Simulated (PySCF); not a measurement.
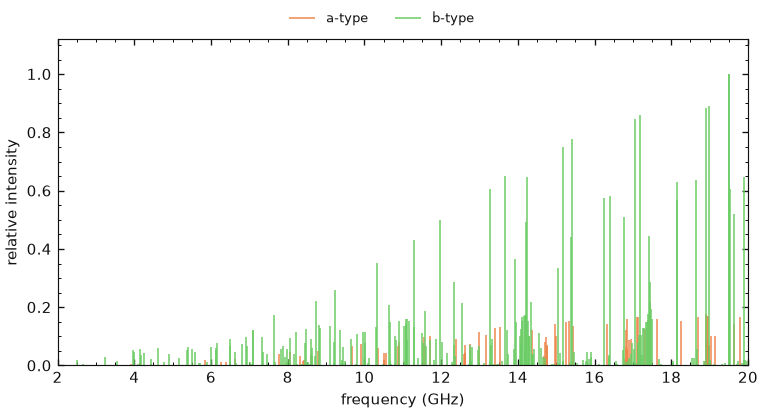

Si₂PNH₈S, SMILES N[SiH2]S[SiH2]P. Simulated rotational absorption lines between 2 and 20 GHz at 3 K: rigid rotor with the equilibrium constants and dipole of one optimised conformer (PBE0-D3(BJ)/def2-SVP, PySCF), commonest isotopes; no centrifugal distortion, hyperfine structure, internal rotation or nuclear-spin weights; lines within 1 MHz of each other are summed. Lines of different type are drawn apart.

Q: What are the rotational constants, and what kind of rotor is it?

A: Rotational constants A, B, C = 2.637, 1.172, 0.9139 GHz; Ray's κ = −0.70, an asymmetric top on the prolate side.

Q: Assign the strongest lines, as J(Ka,Kc).

A:
```
  GHz     upper   lower  type  relative intensity
19.51    4(4,0)  3(3,1)     b                1.00
19.51    4(4,1)  3(3,0)     b                1.00
18.98  10(1,10)  9(0,9)     b                0.89
18.92  10(0,10)  9(1,9)     b                0.88
17.18    9(1,9)  8(0,8)     b                0.86
17.06    9(0,9)  8(1,8)     b                0.85
15.41    8(1,8)  7(0,7)     b                0.78
15.18    8(0,8)  7(1,7)     b                0.75
```

Caveats: coarse grid, loose stop and no frequency check, small forces are noise and the end may be a saddle.

The PBE0-D3(BJ)/def2-SVP geometry optimisation behind this (13 atoms in its input) took 3.3 min on one thread of Arm Neoverse N1, with a peak memory of 0.54 GiB. The host was shared with other jobs.
